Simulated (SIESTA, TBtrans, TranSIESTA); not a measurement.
# B chain with one Li atom in line (relaxed at zero bias, lead layers held): electron transport, part 3 of 4

Aim: how much does the transmission of B chain with one Li atom in line (relaxed at zero bias, lead layers held) hang on the level of theory, and what does each level cost? The current runs along the third cell vector; the first and last atoms are layers of the leads.

SIESTA 5.4.2, TranSIESTA 5.4.2 and TBtrans 5.4.2; PBE, numerical atomic orbitals (DZP), PseudoDojo norm-conserving files converted to PSML; other levels are named step by step (the session's first sound run).

So far, transmission at the Fermi level: step 5 (T(E) at 0 V, case PBE, DZP) 0.0205. Also open channels of the lead: step 5 2.00.

## 7. Transmission at zero bias, case basis TZP, energy shift 0.002 Ry

This step: PBE, numerical atomic orbitals (TZP), PseudoDojo norm-conserving files converted to PSML; open system by non-equilibrium Green functions (TBtrans 5.4.2).

Contents of TBT.fdf:

```
TS.Voltage 0 eV
%block TBT.k
  1 0 0 0.0
  0 1 0 0.0
  0 0 1 0.0
%endblock TBT.k
%block TBT.Contour.line
  from -2.0125 eV to 2.0125 eV
  delta 0.025 eV
  method mid-rule
%endblock TBT.Contour.line
TBT.T.Bulk true
TBT.DOS.Gf true
TBT.T.Eig 3
TBT.Elecs.Eta 0.0001 eV
TBT.DOS.A true
TBT.Current.Orb true
%include DEV.fdf
```

Run with:

```sh
$ OMP_NUM_THREADS=1 mpirun -n 2 tbtrans TBT.fdf > long.tbt0.out
```

What it wrote:

```text
[set-up: chosen lines alone; mixer, timer, moment and ruler lines and repeats of a warning are left out throughout]
                           *  WELCOME TO TBtrans  *
reinit: Reading from file TBT.fdf
reinit: System Label: DEV
tbt: Number of transport k-points = 1
tbt: Electronic temperature (reference)             =  300.0000 K
tbt: No applied bias
tbt:           >> Electrodes <<
tbt: >> Left
tbt:   Chemical shift                               =    0.000000 eV
tbt:   Electronic temperature                       =  300.000000 K
[...]
Overlap          :  S(83,185)|@R=2 =   0.00
 Right principal cell is extending out with 64 elements:
    Atom 1 connects with atom 5
    Orbital 15 connects with orbital 83
    Hamiltonian value: |H(15,338)|@R=-2 =  0.192E-06 eV
    Overlap          :  S(15,338)|@R=-2 =   0.00
Region (5): [A]-device
  [ 6 -- 10 ]
  [ 1 -- 5 ]
  [ 6 -- 9 ]
  [ 11 -- 15 ]
  [ 7 -- 10 ]
Region (2): [TRI] device region
tbt: [memory] sum of electrode and sparse: 1.672 MB
tbt: Estimated file size of DEV.TBT.nc: 4.135 MB
[...]
Currents (ensure entire Fermi function window):
Left -> Right, V [V] / I [A]:  0.00000     V /  0.00000     A
Left -> Right, V [V] / P [W]:  0.00000     V /  0.00000     W
```

The job ended after 5.3 s (2 MPI ranks of Arm Neoverse V1, shared host; peak memory 0.18 GiB).

One spin; set to 0 where a lead has no channel. Table of transmission by energy, zero at the Fermi level:

```csv
energy (eV),transmission
-2.000,0
-1.500,0
-1.000,0
-0.500,0.00445
0.000,0.0121
0.500,0.0237
1.000,0.0405
1.500,0.0630
2.000,0.0914
```

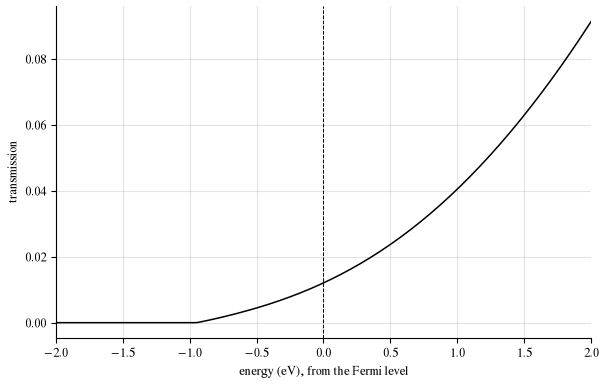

Transmission against energy.

The conductance is 0.0121 G0, 0.59 times that of the case PBE, DZP. The largest eigenchannels at the Fermi level pass 0.0060 and 0.0060. The thermopower is negative, since T(E) rises through the Fermi level.

## 8. The junction at zero bias, case functional LDA

This step: LDA, numerical atomic orbitals (DZP), PseudoDojo norm-conserving files converted to PSML; open system by non-equilibrium Green functions (TranSIESTA 5.4.2).

Changed here: functional LDA. The functional moves the levels of the channel against the Fermi level. The electrode was run again at this level first.

Contents of DEV.fdf:

```
SystemLabel DEV
NumberOfAtoms 15
NumberOfSpecies 2
%block ChemicalSpeciesLabel
  1 5 B
  2 3 Li
%endblock ChemicalSpeciesLabel
LatticeConstant 1.0 Ang
%block LatticeVectors
  9.000000 0.000000 0.000000
  0.000000 9.000000 0.000000
  0.000000 0.000000 24.459200
%endblock LatticeVectors
AtomicCoordinatesFormat Ang
%block AtomicCoordinatesAndAtomicSpecies
  4.500000 4.500000 0.775000 1
  4.500000 4.500000 2.325000 1
  4.500000 4.500000 3.875000 1
  4.500000 4.500000 5.425000 1
  4.500000 4.500000 6.975000 1
  4.500000 4.500000 8.516991 1
  4.500000 4.500000 10.139298 1
  4.500000 4.500000 12.229600 2
  4.500000 4.500000 14.319904 1
  4.500000 4.500000 15.942210 1
  4.500000 4.500000 17.484200 1
  4.500000 4.500000 19.034200 1
  4.500000 4.500000 20.584200 1
  4.500000 4.500000 22.134200 1
  4.500000 4.500000 23.684200 1
%endblock AtomicCoordinatesAndAtomicSpecies
XC.Functional LDA
XC.Authors PW92
PAO.BasisSize DZP
PAO.EnergyShift 0.01 Ry
PAO.SplitNorm 0.15
Mesh.Cutoff 300 Ry
ElectronicTemperature 300 K
Spin non-polarized
MaxSCFIterations 200
SCF.MustConverge true
SCF.DM.Tolerance 0.002
SCF.H.Tolerance 0.03 eV
TS.SCF.DM.Tolerance 0.0001
TS.SCF.H.Tolerance 2.205e-04 Ry
SCF.Mixer.Method Pulay
SCF.Mixer.Weight 0.1
SCF.Mixer.History 10
WriteMullikenPop 1
PAO.Polarization.NonPerturbative true
%block kgrid.MonkhorstPack
  1 0 0 0.0
  0 1 0 0.0
  0 0 7 0.0
%endblock kgrid.MonkhorstPack
%block TS.Elecs
  Left
  Right
%endblock TS.Elecs
%block TS.Elec.Left
  HS ELEC.TSHS
  chemical-potential Left
  semi-inf-direction -A3
  electrode-position 1
  bulk true
  Eta 0.0001 eV
  Out-of-core true
  tbt.Out-of-core false
%endblock TS.Elec.Left
%block TS.Elec.Right
  HS ELEC.TSHS
  chemical-potential Right
  semi-inf-direction +A3
  electrode-position end -1
  bulk true
  Eta 0.0001 eV
  Out-of-core true
  tbt.Out-of-core false
%endblock TS.Elec.Right
%block TS.ChemPots
  Left
  Right
%endblock TS.ChemPots
%block TS.ChemPot.Left
  mu V/2
  contour.eq
    begin
      C-Left
      T-Left
    end
%endblock TS.ChemPot.Left
%block TS.Contour.C-Left
  part circle
  from -70.0 eV + V/2 to -10 kT + V/2
  points 40
  method g-legendre
%endblock TS.Contour.C-Left
%block TS.Contour.T-Left
  part tail
  from prev to inf
  points 10
  method g-fermi
%endblock TS.Contour.T-Left
%block TS.ChemPot.Right
  mu -V/2
  contour.eq
    begin
      C-Right
      T-Right
    end
%endblock TS.ChemPot.Right
%block TS.Contour.C-Right
  part circle
  from -70.0 eV - V/2 to -10 kT - V/2
  points 40
  method g-legendre
%endblock TS.Contour.C-Right
%block TS.Contour.T-Right
  part tail
  from prev to inf
  points 10
  method g-fermi
%endblock TS.Contour.T-Right
TS.Elecs.Neglect.Principal true
TS.Contours.Eq.Pole 2.5 eV
%block TS.Contours.nEq
  neq
%endblock TS.Contours.nEq
%block TS.Contour.nEq.neq
  part line
  from -|V|/2 - 5 kT to |V|/2 + 5 kT
  delta 0.02 eV
  method mid-rule
%endblock TS.Contour.nEq.neq
SaveElectrostaticPotential true
DM.UseSaveDM true
SolutionMethod transiesta
TS.Voltage 0 eV
TS.SCF.dQ.Converge false
TS.Contours.nEq.Eta 0.005 eV
```

Run with:

```sh
$ OMP_NUM_THREADS=1 mpirun -n 2 siesta DEV.fdf > lda.scf0.out
```

What it wrote:

```text
[...]
initatomlists: Number of atoms, orbitals, and projectors:     15   188   120
siesta: k-grid: Number of k-points = 4
ts: Voltage                                         =    0.0000 Volts
Attempting to read DM, EDM from TSDE file... Failed...
Attempting to read DM from file... Failed...
InitMesh: MESH = 96 x 96 x 256 = 2359296
[...]
iscf     Eharris(eV)        E_KS(eV)     FreeEng(eV)     dDmax    Ef(eV) dHmax(eV)
[...]
ts-scf:   13    -1798.913188    -1798.895794    -1798.895794  0.000334 -5.725670  0.015125
[...]
ts-q:    13.465    13.757     1.372    13.757     1.372 -0.300E-02
ts-scf:   16    -1798.920401    -1798.920826    -1798.920826  0.000008 -5.725670  0.000074
[...]
SCF Convergence by DM+H criterion
max |DM_out - DM_in|         :     0.0000078287
max |H_out - H_in|      (eV) :     0.0000737311
     Q(TS) - Q(dev)          :    -0.0029989477
SCF cycle converged after 16 iterations
Total charge                  [Q]  :     44.99700
Excess charge                [dQ]  : -2.99895E-03
siesta:         Total =   -1282.368104
siesta:         Fermi =      -5.725670
dhscf: Vacuum level (max, mean) =   -0.145165   -0.206508 eV
Job completed
```

The job ended after 29 s (2 MPI ranks; peak memory 0.73 GiB).

The open region is not held to a fixed charge; it ends 0.003 electron under neutrality, which is small.

## 9. T(E) at 0 V, case functional LDA

This step: LDA, numerical atomic orbitals (DZP), PseudoDojo norm-conserving files converted to PSML; open system by non-equilibrium Green functions (TBtrans 5.4.2).

TBT.fdf is that of step 7.

Run with:

```sh
$ OMP_NUM_THREADS=1 mpirun -n 2 tbtrans TBT.fdf > lda.tbt0.out
```

What it wrote:

```text
[set-up: chosen lines alone; mixer, timer, moment and ruler lines and repeats of a warning are left out throughout]
                           *  WELCOME TO TBtrans  *
reinit: Reading from file TBT.fdf
reinit: System Label: DEV
tbt: Number of transport k-points = 1
tbt: Electronic temperature (reference)             =  300.0000 K
tbt: No applied bias
tbt:           >> Electrodes <<
tbt: >> Left
tbt:   Chemical shift                               =    0.000000 eV
tbt:   Electronic temperature                       =  300.000000 K
[...]
tbt:   Electronic temperature                       =  300.000000 K
tbt:   Electrode self-energy imaginary Eta          =  0.1000E-03 eV
ts:              >> TBtrans contour <<
 Left principal cell is perfect!
 Right principal cell is perfect!
Region (5): [A]-device
  [ 6 -- 10 ]
  [ 1 -- 5 ]
  [ 6 -- 8 ]
  [ 11 -- 15 ]
  [ 8 -- 10 ]
Region (2): [TRI] device region
tbt: [memory] sum of electrode and sparse: 827.859 kB
tbt: Estimated file size of DEV.TBT.nc: 1.997 MB
[...]
Currents (ensure entire Fermi function window):
Left -> Right, V [V] / I [A]:  0.00000     V /  0.00000     A
Left -> Right, V [V] / P [W]:  0.00000     V /  0.00000     W
```

Elapsed: 2.8 s, on 2 MPI ranks; peak memory 0.19 GiB.

One spin; set to 0 where a lead has no channel. The transmission by energy, zero at the Fermi level:

```csv
energy (eV),transmission
-2.000,0
-1.800,0
-1.600,0
-1.400,0
-1.200,0
-1.000,0
-0.800,0.00257
-0.600,0.00647
-0.400,0.0109
-0.200,0.0159
0.000,0.0215
0.200,0.0280
0.400,0.0354
0.600,0.0436
0.800,0.0528
1.000,0.0629
1.200,0.0740
1.400,0.0861
1.600,0.0991
1.800,0.113
2.000,0.128
```

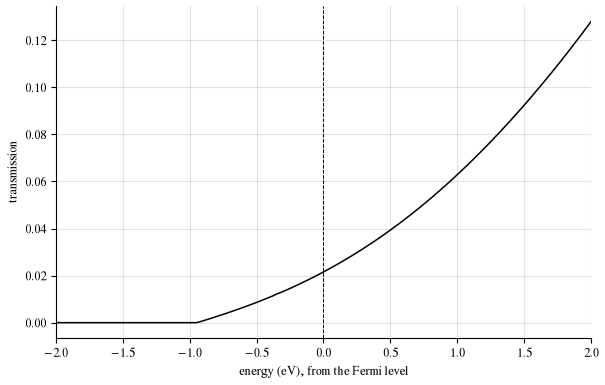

Transmission, plotted against energy.

The conductance is 0.0216 G0, 5.2 % over that of the case PBE, DZP. The largest eigenchannels at the Fermi level pass 0.011 and 0.011. The thermopower is negative, since T(E) rises through the Fermi level. By hand: Mott's formula S = −(π²k²T/3e) d ln T/dE has the factor 7.33 µV/K × eV at 300 K; T(−0.05 eV) = 0.02005 and T(+0.05 eV) = 0.02309 give a slope of 1.41 per eV and S ≈ -10.3 µV/K, against -10.3 from the full integral.

## 10. Self-consistent junction, 0 V, case basis SZP

This step: PBE, numerical atomic orbitals (SZP), PseudoDojo norm-conserving files converted to PSML; open system by non-equilibrium Green functions (TranSIESTA 5.4.2).

Changed here: basis SZP. A smaller basis is cheaper as a rule and a larger one more complete; the conductance shows what that is worth. The electrode was run again at this level first.

DEV.fdf, as its differences from that of step 8:

```diff
@@ -31,5 +31,5 @@
 %endblock AtomicCoordinatesAndAtomicSpecies
-XC.Functional LDA
-XC.Authors PW92
-PAO.BasisSize DZP
+XC.Functional GGA
+XC.Authors PBE
+PAO.BasisSize SZP
 PAO.EnergyShift 0.01 Ry
```

Run with:

```sh
$ OMP_NUM_THREADS=1 mpirun -n 2 siesta DEV.fdf > szp.scf0.out
```

What it wrote:

```text
[...]
initatomlists: Number of atoms, orbitals, and projectors:     15   131   120
siesta: k-grid: Number of k-points = 4
ts: Voltage                                         =    0.0000 Volts
Attempting to read DM, EDM from TSDE file... Failed...
Attempting to read DM from file... Failed...
InitMesh: MESH = 96 x 96 x 256 = 2359296
[...]
iscf     Eharris(eV)        E_KS(eV)     FreeEng(eV)     dDmax    Ef(eV) dHmax(eV)
[...]
ts-scf:    7    -1773.434803    -1773.474034    -1773.474034  0.000368 -6.342666  0.014173
[...]
ts-q:    14.107    14.341     0.839    14.341     0.839  0.165E-02
ts-scf:   10    -1773.486056    -1773.495716    -1773.495716  0.000069 -6.342666  0.000148
[...]
SCF Convergence by DM+H criterion
max |DM_out - DM_in|         :     0.0000689736
max |H_out - H_in|      (eV) :     0.0001482025
     Q(TS) - Q(dev)          :     0.0016486471
SCF cycle converged after 10 iterations
Total charge                  [Q]  :     45.00165
Excess charge                [dQ]  :  1.64865E-03
siesta:         Total =   -1276.763454
siesta:         Fermi =      -6.342666
dhscf: Vacuum level (max, mean) =   -0.067675   -0.189662 eV
Job completed
```

Run time: 34 s. Hardware: 2 MPI ranks; peak memory 0.71 GiB.

The open region is not held to a fixed charge; it ends 0.0016 electron over neutrality, which is small. The largest force on an atom between the electrode layers and over 3 Å from them is 0.87 eV/Å.

## 11. T(E) at 0 V, case basis SZP

This step: PBE, numerical atomic orbitals (SZP), PseudoDojo norm-conserving files converted to PSML; open system by non-equilibrium Green functions (TBtrans 5.4.2).

TBT.fdf is that of step 9.

Run with:

```sh
$ OMP_NUM_THREADS=1 mpirun -n 2 tbtrans TBT.fdf > szp.tbt0.out
```

What it wrote:

```text
[set-up: chosen lines alone; mixer, timer, moment and ruler lines and repeats of a warning are left out throughout]
                           *  WELCOME TO TBtrans  *
reinit: Reading from file TBT.fdf
reinit: System Label: DEV
tbt: Number of transport k-points = 1
tbt: Electronic temperature (reference)             =  300.0000 K
tbt: No applied bias
tbt:           >> Electrodes <<
tbt: >> Left
tbt:   Chemical shift                               =    0.000000 eV
tbt:   Electronic temperature                       =  300.000000 K
[...]
tbt:   Electronic temperature                       =  300.000000 K
tbt:   Electrode self-energy imaginary Eta          =  0.1000E-03 eV
ts:              >> TBtrans contour <<
 Left principal cell is perfect!
 Right principal cell is perfect!
Region (5): [A]-device
  [ 6 -- 10 ]
  [ 1 -- 5 ]
  [ 6 -- 8 ]
  [ 11 -- 15 ]
  [ 8 -- 10 ]
Region (2): [TRI] device region
tbt: [memory] sum of electrode and sparse: 444.027 kB
tbt: Estimated file size of DEV.TBT.nc: 1.168 MB
[...]
Currents (ensure entire Fermi function window):
Left -> Right, V [V] / I [A]:  0.00000     V /  0.00000     A
Left -> Right, V [V] / P [W]:  0.00000     V /  0.00000     W
```

It took 1.4 s on 2 MPI ranks; peak memory 0.19 GiB.

One spin; set to 0 where a lead has no channel. Transmission against energy, zero at the Fermi level:

```csv
energy (eV),transmission
-2.0000,0
-1.7500,0
-1.5000,0
-1.2500,0
-1.0000,0
-0.8000,0.0120
-0.7500,0.00525
-0.5000,0.00323
-0.2500,0.00516
0.0000,0.00800
0.2500,0.0116
0.5000,0.0160
0.7500,0.0212
1.0000,0.0275
1.2500,0.0349
1.5000,0.0435
1.7500,0.0536
2.0000,0.0652
```

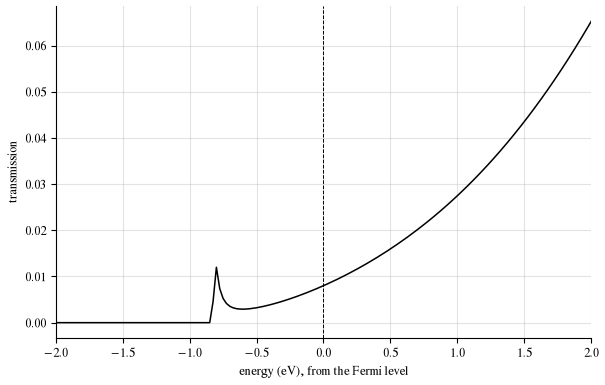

Transmission against energy.

The conductance is 0.00801 G0, 0.39 times that of the case PBE, DZP. The largest eigenchannels at the Fermi level pass 0.0040 and 0.0040. The thermopower is negative, since T(E) rises through the Fermi level.

## 12. Self-consistent junction, 0 V, case basis SZ

This step: PBE, numerical atomic orbitals (SZ), PseudoDojo norm-conserving files converted to PSML; open system by non-equilibrium Green functions (TranSIESTA 5.4.2).

Changed here: basis SZ. A smaller basis is cheaper as a rule and a larger one more complete; the conductance shows what that is worth. The electrode was run again at this level first.

DEV.fdf, as its differences from that of step 10:

```diff
@@ -33,3 +33,3 @@
 XC.Authors PBE
-PAO.BasisSize SZP
+PAO.BasisSize SZ
 PAO.EnergyShift 0.01 Ry
```

Run with:

```sh
$ OMP_NUM_THREADS=1 mpirun -n 2 siesta DEV.fdf > sz.scf0.out
```

What it wrote:

```text
[...]
initatomlists: Number of atoms, orbitals, and projectors:     15    58   120
siesta: k-grid: Number of k-points = 4
ts: Voltage                                         =    0.0000 Volts
Attempting to read DM, EDM from TSDE file... Failed...
Attempting to read DM from file... Failed...
InitMesh: MESH = 96 x 96 x 256 = 2359296
[...]
iscf     Eharris(eV)        E_KS(eV)     FreeEng(eV)     dDmax    Ef(eV) dHmax(eV)
[...]
ts-scf:   15    -1738.637618    -1738.635707    -1738.635707  0.000064 -7.007419  0.005704
[...]
ts-q:    13.464    13.777     1.367    13.777     1.367  0.217E-01
ts-scf:   18    -1738.631436    -1738.631494    -1738.631494  0.000002 -7.007419  0.000080
[...]
SCF Convergence by DM+H criterion
max |DM_out - DM_in|         :     0.0000019152
max |H_out - H_in|      (eV) :     0.0000802511
     Q(TS) - Q(dev)          :     0.0217416223
SCF cycle converged after 18 iterations
Total charge                  [Q]  :     45.02174
Excess charge                [dQ]  :  2.17416E-02
siesta:         Total =   -1272.132045
siesta:         Fermi =      -7.007419
dhscf: Vacuum level (max, mean) =   -0.000061   -0.291716 eV
Job completed
```

Elapsed: 39 s, on 2 MPI ranks; peak memory 0.63 GiB.

The open region is not held to a fixed charge; it ends 0.022 electron over neutrality, which is small.

## 13. Transmission at zero bias, case basis SZ

This step: PBE, numerical atomic orbitals (SZ), PseudoDojo norm-conserving files converted to PSML; open system by non-equilibrium Green functions (TBtrans 5.4.2).

TBT.fdf is that of step 11.

Run with:

```sh
$ OMP_NUM_THREADS=1 mpirun -n 2 tbtrans TBT.fdf > sz.tbt0.out
```

What it wrote:

```text
[set-up: chosen lines alone; mixer, timer, moment and ruler lines and repeats of a warning are left out throughout]
                           *  WELCOME TO TBtrans  *
reinit: Reading from file TBT.fdf
reinit: System Label: DEV
tbt: Number of transport k-points = 1
tbt: Electronic temperature (reference)             =  300.0000 K
tbt: No applied bias
tbt:           >> Electrodes <<
tbt: >> Left
tbt:   Chemical shift                               =    0.000000 eV
tbt:   Electronic temperature                       =  300.000000 K
[...]
tbt:   Electronic temperature                       =  300.000000 K
tbt:   Electrode self-energy imaginary Eta          =  0.1000E-03 eV
ts:              >> TBtrans contour <<
 Left principal cell is perfect!
 Right principal cell is perfect!
Region (5): [A]-device
  [ 6 -- 10 ]
  [ 1 -- 5 ]
  [ 6 -- 8 ]
  [ 11 -- 15 ]
  [ 8 -- 10 ]
Region (2): [TRI] device region
tbt: [memory] sum of electrode and sparse: 85.039 kB
tbt: Estimated file size of DEV.TBT.nc: 251.070 kB
[...]
Currents (ensure entire Fermi function window):
Left -> Right, V [V] / I [A]:  0.00000     V /  0.00000     A
Left -> Right, V [V] / P [W]:  0.00000     V /  0.00000     W
```

The job ended after 0.72 s (2 MPI ranks; peak memory 0.19 GiB).

One spin; set to 0 where a lead has no channel. Transmission against energy, zero at the Fermi level:

```csv
energy (eV),transmission
-2.0000,0
-1.7500,0
-1.5000,0
-1.2500,0
-1.0000,0
-0.7500,6.3e-4
-0.5000,0.00175
-0.2500,0.00266
0.0000,0.00346
0.2500,0.00421
0.5000,0.00492
0.7500,0.00563
1.0000,0.00633
1.2500,0.00702
1.5000,0.00770
1.7500,0.00834
2.0000,0.00894
```

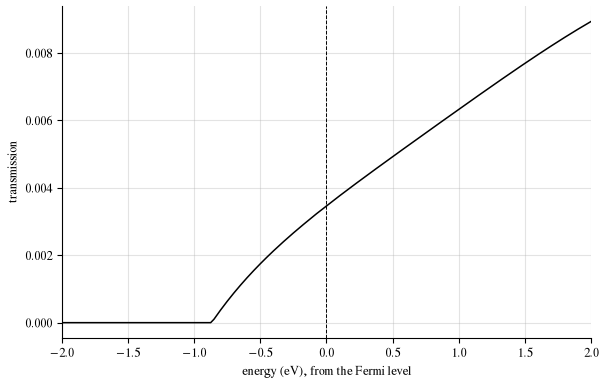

Transmission against energy.

The conductance is 0.00346 G0, 0.17 times that of the case PBE, DZP. The largest eigenchannels at the Fermi level pass 0.0017 and 0.0017. The thermopower is negative, since T(E) rises through the Fermi level.

## 14. Levels compared

This step: transmission of one junction over levels of basis, functional and code, with cost (SIESTA post-processed).

The levels are set side by side. They share one geometry, unless a row names other leads, so they differ by the settings that each row names.

Times from shared hosts. Ladder, by row:

```csv
level,program,"T at E_F, sum over listed spins",conductance (G0),r.m.s. of T(E) from the first row,"core-minutes, all zero-bias steps"
"PBE, DZP",TBtrans,0.02048,0.0205,0,1.66
"basis TZP, energy shift 0.002 Ry",TBtrans,0.01206,0.01207,0.01577,5.12
functional LDA,TBtrans,0.02155,0.02157,0.001472,1.19
basis SZP,TBtrans,0.008002,0.008015,0.02664,1.33
basis SZ,TBtrans,0.003464,0.003463,0.04674,1.43
```

1e-10 stands for smaller values and for energies where a level's lead has no channel. Table of transmission by energy, zero at the Fermi level:

```csv
energy (eV),"PBE, DZP","basis TZP, energy shift 0.002 Ry",functional LDA,basis SZP,basis SZ
-2.000,1.0e-10,1.0e-10,1.0e-10,1.0e-10,1.0e-10
-1.500,1.0e-10,1.0e-10,1.0e-10,1.0e-10,1.0e-10
-1.000,1.0e-10,1.0e-10,1.0e-10,1.0e-10,1.0e-10
-0.500,0.00821,0.00445,0.00860,0.00323,0.00175
0.000,0.0205,0.0121,0.0215,0.00800,0.00346
0.500,0.0376,0.0237,0.0394,0.0160,0.00492
1.000,0.0607,0.0405,0.0629,0.0275,0.00633
1.500,0.0901,0.0630,0.0925,0.0435,0.00770
2.000,0.126,0.0914,0.128,0.0652,0.00894
```

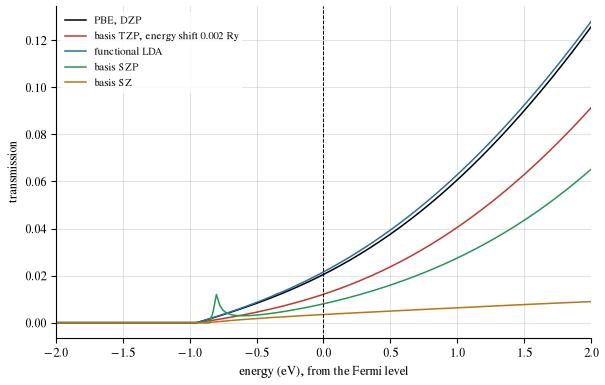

Transmission against energy.

(Part 3 of 4 ends here.)

[Logs are printed without paths, hosts, clocks, repeated set-up lines and the standing remarks that a program may print on its own settings, such as how far it seeks lower states.]

[Hosts, paths, dates, database ids (printed as entryN), source tags and the programs' standing remarks are cut or masked in the printed files.]

[The hand estimate by Mott's formula is printed only where it lies within 25 % of the full integral.]
